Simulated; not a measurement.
# How settings change the result for random alloy of the zinc-blende GaP-GaAs line, x = 0.875 (64 atoms)

Aim: see how far forces, energy, pressure and gap of random alloy of the zinc-blende GaP-GaAs line, x = 0.875 (64 atoms) move when the settings change, and what each change costs. A setting counts as converged where the r.m.s. difference of forces stays under 1 % of the r.m.s. force.

Method: Kohn-Sham DFT, PBE, PAW (set soft_2), plane waves.

## (1) Set-up

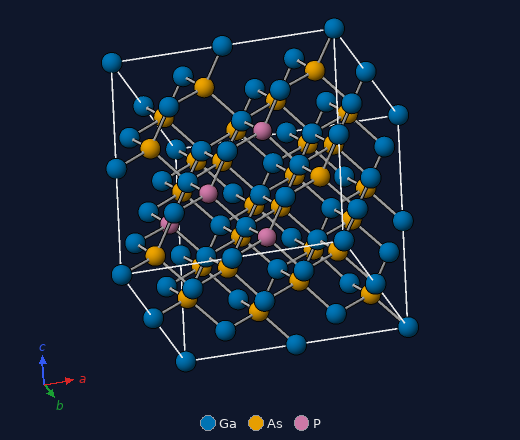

Start, viewed from a free direction; gallium blue, arsenic orange, phosphorus pink. Bonds to atoms that aren't drawn are left out. Some periodic images of atoms are drawn too.

The cell holds 64 atoms: 32 Ga, 28 As and 4 P. Its edges and angles: a = 11.440 Å, b = 11.440 Å, c = 11.440 Å, α = 90.0°, β = 90.0°, γ = 90.0°. It derives from GaP and GaAs. Zinc-blende GaP-GaAs: 64 atoms, 28 of 32 P sites given to As at random, cell and internal coordinates interpolated linearly between the end members (Vegard's rule); not relaxed, displaced by a Gaussian of 0.02 Å. Lattice constants are starting values near those of PBE.

Limits known from the start: The host structure and its lattice constant were typed by rule, without a check against the phase diagram. Only the Γ point is sampled in the main run, in a cell whose shortest periodic width is 11 Å.

## (2) Plane-wave single point

This run is the reference for what follows, at a cutoff of 420 eV.

File input.yaml:

```yaml
crystal:
  lattice:
    - [11.44, 0.0, 0.0]
    - [0.0, 11.44, 0.0]
    - [0.0, 0.0, 11.44]
  atoms:
    - { symbol: Ga, position: [0.00284, 0.99893, 0.99908] }
    - { symbol: As, position: [0.12312, 0.12651, 0.12098] }
    - { symbol: Ga, position: [0.00305, 0.24867, 0.25056] }
    - { symbol: P, position: [0.12456, 0.37756, 0.3714] }
    - { symbol: Ga, position: [0.24944, 0.99933, 0.25198] }
    - { symbol: P, position: [0.37308, 0.1247, 0.37347] }
    - { symbol: Ga, position: [0.25007, 0.25102, 0.99808] }
    - { symbol: As, position: [0.377, 0.37658, 0.12588] }
    - { symbol: Ga, position: [0.00157, 0.9988, 0.49979] }
    - { symbol: As, position: [0.12336, 0.12453, 0.62593] }
    - { symbol: Ga, position: [0.99879, 0.24931, 0.7488] }
    - { symbol: As, position: [0.12352, 0.37383, 0.87498] }
    - { symbol: Ga, position: [0.24805, 0.00041, 0.7529] }
    - { symbol: As, position: [0.3763, 0.12466, 0.87345] }
    - { symbol: Ga, position: [0.24869, 0.25296, 0.50009] }
    - { symbol: As, position: [0.37389, 0.37533, 0.62867] }
    - { symbol: Ga, position: [0.00021, 0.50108, 0.00052] }
    - { symbol: As, position: [0.12438, 0.623, 0.12439] }
    - { symbol: Ga, position: [0.99963, 0.75103, 0.25147] }
    - { symbol: As, position: [0.12663, 0.8755, 0.37655] }
    - { symbol: Ga, position: [0.24868, 0.50219, 0.2509] }
    - { symbol: As, position: [0.37448, 0.62585, 0.37487] }
    - { symbol: Ga, position: [0.25198, 0.75266, 0.00382] }
    - { symbol: As, position: [0.37256, 0.87248, 0.12412] }
    - { symbol: Ga, position: [0.00028, 0.50153, 0.50055] }
    - { symbol: As, position: [0.12146, 0.62446, 0.62645] }
    - { symbol: Ga, position: [0.0004, 0.75133, 0.74961] }
    - { symbol: As, position: [0.12465, 0.87533, 0.87572] }
    - { symbol: Ga, position: [0.25035, 0.50021, 0.74883] }
    - { symbol: As, position: [0.37566, 0.62521, 0.87697] }
    - { symbol: Ga, position: [0.2521, 0.75032, 0.49934] }
    - { symbol: As, position: [0.37388, 0.87574, 0.62514] }
    - { symbol: Ga, position: [0.4994, 8.0e-05, 0.99892] }
    - { symbol: P, position: [0.62622, 0.12422, 0.12714] }
    - { symbol: Ga, position: [0.50071, 0.25104, 0.24809] }
    - { symbol: As, position: [0.6253, 0.37629, 0.37333] }
    - { symbol: Ga, position: [0.74953, 6.0e-05, 0.2476] }
    - { symbol: As, position: [0.87555, 0.12648, 0.3735] }
    - { symbol: Ga, position: [0.75061, 0.24771, 0.99993] }
    - { symbol: As, position: [0.87218, 0.37696, 0.12571] }
    - { symbol: Ga, position: [0.49996, 0.99864, 0.50223] }
    - { symbol: P, position: [0.62844, 0.12175, 0.62716] }
    - { symbol: Ga, position: [0.50285, 0.25059, 0.7479] }
    - { symbol: As, position: [0.62651, 0.37468, 0.87394] }
    - { symbol: Ga, position: [0.74785, 0.00096, 0.75139] }
    - { symbol: As, position: [0.87391, 0.12591, 0.873] }
    - { symbol: Ga, position: [0.7514, 0.25008, 0.49967] }
    - { symbol: As, position: [0.87482, 0.37652, 0.62631] }
    - { symbol: Ga, position: [0.50093, 0.50024, 0.00014] }
    - { symbol: As, position: [0.62608, 0.62541, 0.12619] }
    - { symbol: Ga, position: [0.49946, 0.74574, 0.25182] }
    - { symbol: As, position: [0.62882, 0.87577, 0.37482] }
    - { symbol: Ga, position: [0.74976, 0.49979, 0.25003] }
    - { symbol: As, position: [0.87304, 0.6241, 0.37326] }
    - { symbol: Ga, position: [0.75043, 0.74948, 0.00087] }
    - { symbol: As, position: [0.87469, 0.87672, 0.12537] }
    - { symbol: Ga, position: [0.50383, 0.49668, 0.49887] }
    - { symbol: As, position: [0.62658, 0.62942, 0.62457] }
    - { symbol: Ga, position: [0.50008, 0.7496, 0.75233] }
    - { symbol: As, position: [0.6245, 0.87619, 0.87444] }
    - { symbol: Ga, position: [0.74778, 0.50055, 0.75088] }
    - { symbol: As, position: [0.87726, 0.62481, 0.87392] }
    - { symbol: Ga, position: [0.75098, 0.75042, 0.50049] }
    - { symbol: As, position: [0.87487, 0.87703, 0.62565] }
kpoints:
  mp_grid: { grid: [1, 1, 1] }
hamiltonian:
  xc: pbe
scf:
  occupations: { method: fixed }
output:
  forces: true
  stress: true
  populations: true
  dos:
    method: { smearing: { sigma: 0.08 } }
    de: 0.1
    projected: { site_lists: { As: [As], Ga: [Ga], P: [P] } }
  eigenvalues: true
  write_density: true
  write_potential: true
  volumetric_format: npy
```

The run is started by

```sh
$ dft run input.yaml --threads 4 --pin off --max-ram 8192MiB --backend cpu --events-out ev --progress --plain --runs-dir out
```

Numbers of over 12 decimals in the logs are rounded to 6 here.

Output:

```text
Engine: dft, aarch64-unknown-linux-gnu
Pseudopotentials: kind: paw
Pseudopotential: Ga, paw, valence charge 13, recommended cutoff 420 eV (normal), Ga.paw
Pseudopotential: As, paw, valence charge 15, recommended cutoff 420 eV (normal), As.paw
Pseudopotential: P, paw, valence charge 5, recommended cutoff 420 eV (normal), P.paw
[... 5 lines on functional and potentials left out ...]
Crystal: 64 atoms, lattice volume = 1497.194 Å³
Basis set: ecut = 420 eV, 29279 PW (Γ), exchange–correlation on 160×160×160 points (8 copies of the dense FFT grid, shifted against one another)
Bands: 514, of which v1, the nominal top of the filled ones, is band 428 counted from 1 (427 counted from 0)
Symmetry: 1 space group operations
Space group: P1 (ITA 1), of the structure as read, at distance tolerance 1.1e-4 Å
k-points: 1
[... 7 lines on functional and potentials left out ...]
Initial density: superposition of atomic densities (neutral atoms: chi_scale 0, normalization atom), corrected by the library's trained network
Initial wavefunctions: pseudopotential atomic-orbital guess
Functional: x = pbe(κ = 0.804, μ = 0.219515), c = pbe(β = 0.066725)
SCF iter   1: F=—  HF=-260067.513917 eV  |F-HF|=—  |Δ(HF+E_count)|=         —  Δρ=1.93e-3  dr2=3.39e-2  ethr=1.77e-3  ⟨swp⟩=5.0  Hψ=1571  notcnv=0  defer=80
preconditioner: auto → Resta (q_TF=auto, 2.486 Å⁻¹)  ε∞=3.6  [insulator: Δε(μ)=0.270 eV  Ē_g=14.296 eV  n_scr=388 (ndim 8)  ℏωp=23.0 eV  f_vac=0.091  ε∞_Penn≈3.6]
SCF iter   2: F=—  HF=-260067.476363 eV  |F-HF|=—  |Δ(HF+E_count)|=   3.76e-2  Δρ=8.12e-4  dr2=7.30e-3  ethr=3.97e-6  ⟨swp⟩=3.0  Hψ=1024  notcnv=0  defer=84
SCF iter   3: F=—  HF=-260067.477717 eV  |F-HF|=—  |Δ(HF+E_count)|=   1.35e-3  Δρ=4.69e-4  dr2=1.65e-3  ethr=8.52e-7  ⟨swp⟩=2.0  Hψ=863  notcnv=0  defer=84
SCF iter   4: F=—  HF=-260067.476409 eV  |F-HF|=—  |Δ(HF+E_count)|=   1.31e-3  Δρ=1.36e-4  dr2=2.19e-4  ethr=1.93e-7  ⟨swp⟩=2.0  Hψ=830  notcnv=0  defer=84
SCF iter   5: F=—  HF=-260067.476546 eV  |F-HF|=—  |Δ(HF+E_count)|=   1.37e-4  Δρ=3.58e-5  dr2=2.55e-5  ethr=2.56e-8  ⟨swp⟩=2.0  Hψ=861  notcnv=0  defer=84
SCF iter   6: F=—  HF=-260067.476624 eV  |F-HF|=—  |Δ(HF+E_count)|=   7.79e-5  Δρ=2.83e-5  dr2=8.21e-6  ethr=2.98e-9  ⟨swp⟩=2.0  Hψ=861  notcnv=0  defer=84
SCF iter   7: F=—  HF=-260067.476630 eV  |F-HF|=—  |Δ(HF+E_count)|=   5.85e-6  Δρ=6.36e-6  dr2=6.64e-7  ethr=9.59e-10  ⟨swp⟩=2.0  Hψ=721  notcnv=0  defer=84
SCF iter   8: F=—  HF=-260067.476631 eV  |F-HF|=—  |Δ(HF+E_count)|=   1.25e-6  Δρ=3.34e-6  dr2=1.53e-7  ethr=7.76e-11  ⟨swp⟩=3.0  Hψ=931  notcnv=0  defer=84
SCF iter   9: F=-260067.476631 eV  HF=-260067.476631 eV  |F-HF|=2.21e-9  |Δ(HF+E_count)|=   5.20e-8  Δρ=1.23e-6  dr2=1.43e-8  ethr=1.17e-11  ⟨swp⟩=17.0  Hψ=5145  notcnv=0
SCF 1 converged in 9 iterations: F = -260067.476631 eV  dr2 = 1.43e-8
  greatest PAW one-centre occupation: 0.999 electrons in one spin orbital (limit 2), on the As atom at site 1 (counted from 0), in its partial waves of l = 2
SCF converged after 9 iterations
Free energy (F): -260067.476631 eV
Harris-Foulkes:  -260067.476631 eV  (|F-HF|=2.21e-9)
Internal energy: -260067.476631 eV  (E = F + TS)
E sigma→0 (E₀):  -260067.476631 eV
Fermi energy:    7.507202 eV
--- Per-component energies (eV) ---
  E_band       = -9417.216773
  E_kinetic    = 6862.500120
  E_local      = -123399.905772  (includes V_loc(G=0)·N_el)
  E_nonlocal   = -5028.682516
  E_hartree    = 61602.605248
  E_xc         = -4654.329762
  E_vxc        = -4292.833213  (∫ρ·V_xc dr)
  E_paw        = -117347.105639  (= ΣΔE_a)
  E_vpaw       = -6763.476536  (= ΣTr[D̂ρ^β])
  E_aug_tail   = -0.003936  (compensation charges beyond the density's cutoff)
  E_ewald      = -78102.554375
  E_smearing   = -0.000000  (= −TS)
  E_closure    = 0.000000  (closes the sum)
  Σ components = -260067.476631   (vs F -260067.476631, Δ=0.00e0)
--- Forces (eV/Å), atoms counted from 1 ---
  atom   1  Ga    -0.49774536     0.16750467    -0.05780426
  atom   2  As     0.42652522    -0.16530383     0.39385401
  atom   3  Ga    -0.05013671     0.59478207     0.05817315
  atom   4  P      0.07698771    -0.11699300     0.39233206
  atom   5  Ga     0.23735879     0.48370207    -0.09651221
  atom   6  P      0.24887761     0.15664375     0.21067834
  atom   7  Ga     0.19168507     0.02642570     0.08392444
  atom   8  As    -0.30928004    -0.06704221    -0.11036287
  atom   9  Ga    -0.23495522     0.20079192    -0.00393194
  atom  10  As     0.19715194     0.10603105    -0.15349307
  atom  11  Ga    -0.00651521     0.11319863     0.04540305
  atom  12  As     0.08802526     0.17786977    -0.11109474
  atom  13  Ga     0.12868430     0.01822980    -0.24906812
  atom  14  As     0.01654555     0.19771213     0.06713347
[...]
atom  63  Ga     0.20177851     0.12056516    -0.08967692
  atom  64  As    -0.01551576    -0.09009324    -0.00384220
  max |Σ_I F_I| component: 2.12e-6 eV/Å
--- Stress (GPa, compression-positive) ---
        0.028639       0.073244      -0.097274
        0.073244       0.019969       0.112751
       -0.097274       0.112751       0.030137
  P = ⅓ Tr σ = 0.0262 GPa (0.262 kbar)
--- Band table (eV) ---
  k-point 0: bands = ["-27.6048", "-27.5996", "-27.5976", "-27.5958", [... 498 levels ...], "12.9826", "12.9930", "13.0074", "13.0123", "13.0203", "13.0275", "13.0339", "13.0491", "13.0737", "13.0775", "13.0951", "13.1064"]
--- Löwdin populations: 64 sites ---
  site symbol       q [e]
     0     Ga     12.9177
     1     As     15.0418
     2     Ga     12.9139
[...]
63     As     15.0462
  spilling = 0.001492 (of n_electrons = 856.000000)
```

Run time: 34 s. Hardware: 4 threads of Arm Neoverse V2, shared host; peak memory 2.3 GiB.

The column dr2 measures how far the density is from self-consistency, as an energy; F and HF (Harris–Foulkes) agree once it is small.

Numbers from this run:

| Property | Result |
| --- | --- |
| free energy | -260067.4766 eV |
| free energy per atom | -4063.5543 eV/atom |
| SCF cycles | 9 |
| pressure | 0.02625 GPa |
| r.m.s. force component | 0.2567 eV/Å |
| longest force | 0.8973 eV/Å |
| Fermi energy | 7.507 eV |
| gap (highest filled to lowest empty level) | 0.2629 eV |
| spilling of the projection | 0.001492 |

The r.m.s. force component of 0.26 eV/Å and the pressure of 0.026 GPa set the scale for the differences below.

## (3) Accuracy high

The program's preset is set to high. The cutoff stays at 420 eV, so this doesn't test the plane-wave basis.

input.yaml, the sections that differ from step 2:

```yaml
output:
  forces: true
  stress: true
  populations: true
  dos:
    method: { smearing: { sigma: 0.1 } }
    de: 0.1
    projected: { site_lists: { As: [As], Ga: [Ga], P: [P] } }
  eigenvalues: true
accuracy: high
# crystal, kpoints, hamiltonian, scf: as in step 2
```

Output:

```text
[...]
Crystal: 64 atoms, lattice volume = 1497.194 Å³
Basis set: ecut = 420 eV, 29279 PW (Γ), exchange–correlation on 180×180×180 points (8 copies of the dense FFT grid, shifted against one another)
Bands: 514, of which v1, the nominal top of the filled ones, is band 428 counted from 1 (427 counted from 0)
Symmetry: 1 space group operations
[...]
k-points: 1
[...]
SCF iter   1: F=—  HF=-260067.514087 eV  |F-HF|=—  |Δ(HF+E_count)|=         —  Δρ=1.93e-3  dr2=3.39e-2  ethr=1.77e-3  ⟨swp⟩=5.0  Hψ=1571  notcnv=0  defer=80
[...]
SCF iter  10: F=—  HF=-260067.476631 eV  |F-HF|=—  |Δ(HF+E_count)|=   1.38e-8  Δρ=4.20e-7  dr2=3.16e-9  ethr=1.69e-12  ⟨swp⟩=2.0  Hψ=861  notcnv=0
SCF iter  11: F=-260067.476631 eV  HF=-260067.476631 eV  |F-HF|=2.62e-10  |Δ(HF+E_count)|=   3.73e-9  Δρ=1.15e-7  dr2=3.74e-10  ethr=1.00e-12  ⟨swp⟩=4.0  Hψ=1802  notcnv=0
SCF 1 converged in 11 iterations: F = -260067.476631 eV  dr2 = 3.74e-10
[...]
SCF converged after 11 iterations
Free energy (F): -260067.476631 eV
[...]
Internal energy: -260067.476631 eV  (E = F + TS)
E sigma→0 (E₀):  -260067.476631 eV
Fermi energy:    7.507206 eV
[...]
Σ components = -260067.476631   (vs F -260067.476631, Δ=0.00e0)
--- Forces (eV/Å), atoms counted from 1 ---
  atom   1  Ga    -0.49774694     0.16750227    -0.05780573
  atom   2  As     0.42652674    -0.16530262     0.39385552
  atom   3  Ga    -0.05013681     0.59478189     0.05817201
  atom   4  P      0.07699006    -0.11699194     0.39233122
[...]
atom  64  As    -0.01551660    -0.09009305    -0.00384174
  max |Σ_I F_I| component: 5.21e-7 eV/Å
--- Stress (GPa, compression-positive) ---
        0.028630       0.073244      -0.097275
        0.073244       0.019960       0.112752
       -0.097275       0.112752       0.030129
  P = ⅓ Tr σ = 0.0262 GPa (0.262 kbar)
--- Band table (eV) ---
[...]
--- Löwdin populations: 64 sites ---
  site symbol       q [e]
     0     Ga     12.9177
     1     As     15.0418
     2     Ga     12.9139
[...]
63     As     15.0462
  spilling = 0.001492 (of n_electrons = 856.000000)
```

Run time: 36 s. Hardware: 4 threads; peak memory 2.4 GiB; 2.3 min of CPU time.

Forces differ from the reference by 0.001 meV/Å r.m.s., 6.0e-4 % of their size.

## (4) K-mesh 2×2×2

A denser mesh tests the sampling of the Brillouin zone.

input.yaml, the sections that differ from step 3:

```yaml
kpoints:
  mp_grid: { grid: [2, 2, 2] }
output:
  forces: true
  stress: true
  populations: true
  dos:
    method: { smearing: { sigma: 0.08 } }
    de: 0.1
    projected: { site_lists: { As: [As], Ga: [Ga], P: [P] } }
  eigenvalues: true
# crystal, hamiltonian, scf: as in step 3
# accuracy: removed
```

Output:

```text
[...]
Crystal: 64 atoms, lattice volume = 1497.194 Å³
Basis set: ecut = 420 eV, 29279 PW (Γ), exchange–correlation on 160×160×160 points (8 copies of the dense FFT grid, shifted against one another)
Bands: 514, of which v1, the nominal top of the filled ones, is band 428 counted from 1 (427 counted from 0)
Symmetry: 1 space group operations
[...]
k-points: 8
[...]
SCF iter   1: F=—  HF=-260073.392887 eV  |F-HF|=—  |Δ(HF+E_count)|=         —  Δρ=1.67e-3  dr2=7.59e-2  ethr=1.77e-3  ⟨swp⟩=5.0  Hψ=12586  notcnv=0  defer=621
[...]
SCF iter   8: F=—  HF=-260073.343846 eV  |F-HF|=—  |Δ(HF+E_count)|=   2.00e-6  Δρ=2.04e-6  dr2=1.03e-7  ethr=1.17e-11  ⟨swp⟩=13.8  Hψ=25553  notcnv=0
SCF iter   9: F=-260073.343846 eV  HF=-260073.343846 eV  |F-HF|=9.66e-9  |Δ(HF+E_count)|=  9.90e-10  Δρ=7.79e-7  dr2=7.62e-9  ethr=1.17e-11  ⟨swp⟩=4.0  Hψ=13974  notcnv=0
SCF 1 converged in 9 iterations: F = -260073.343846 eV  dr2 = 7.62e-9
[...]
SCF converged after 9 iterations
Free energy (F): -260073.343846 eV
[...]
Internal energy: -260073.343846 eV  (E = F + TS)
E sigma→0 (E₀):  -260073.343846 eV
Fermi energy:    7.457154 eV
[...]
Σ components = -260073.343846   (vs F -260073.343846, Δ=0.00e0)
--- Forces (eV/Å), atoms counted from 1 ---
  atom   1  Ga    -0.49719944     0.16234968    -0.05607985
  atom   2  As     0.42944197    -0.15697986     0.38695265
  atom   3  Ga    -0.03137261     0.59570357     0.06947307
  atom   4  P      0.05341399    -0.11706083     0.38893117
[...]
atom  64  As    -0.01301147    -0.08004207    -0.00610230
  max |Σ_I F_I| component: 2.39e-7 eV/Å
--- Stress (GPa, compression-positive) ---
       -0.097971       0.079950      -0.102257
        0.079950      -0.105877       0.118147
       -0.102257       0.118147      -0.094994
  P = ⅓ Tr σ = -0.0996 GPa (-0.996 kbar)
--- Band table (eV; the first three rows and the last of 8) ---
[...]
--- Löwdin populations: 64 sites ---
  site symbol       q [e]
     0     Ga     12.9421
     1     As     15.0155
     2     Ga     12.9388
[...]
63     As     15.0188
  spilling = 0.001539 (of n_electrons = 856.000000)
```

It took 5.7 min on 4 threads; peak memory 5.9 GiB.

The program notes that it cut back its work space to fit the memory limit.

Forces differ from the reference by 7.2 meV/Å r.m.s., 2.8 % of their size, over a tolerance of 1 %; the energy by -92 meV/atom, the pressure by -0.13 GPa and the gap by +0.015 eV. It took 5.7 min and 9 cycles; the reference's time can't be set against it, since the two runs asked for unlike analyses. This is the tighter run, so the reference isn't converged in this setting (nor is this run shown to be).

(Continued in part 2 of 3.)

[Logs are printed without paths, hosts, clocks, repeated set-up lines and the standing remarks that a program may print on its own settings, such as how far it seeks lower states.]

[Hosts, paths, dates, database ids (printed as entryN), source tags and the programs' standing remarks are cut or masked in the printed files.]
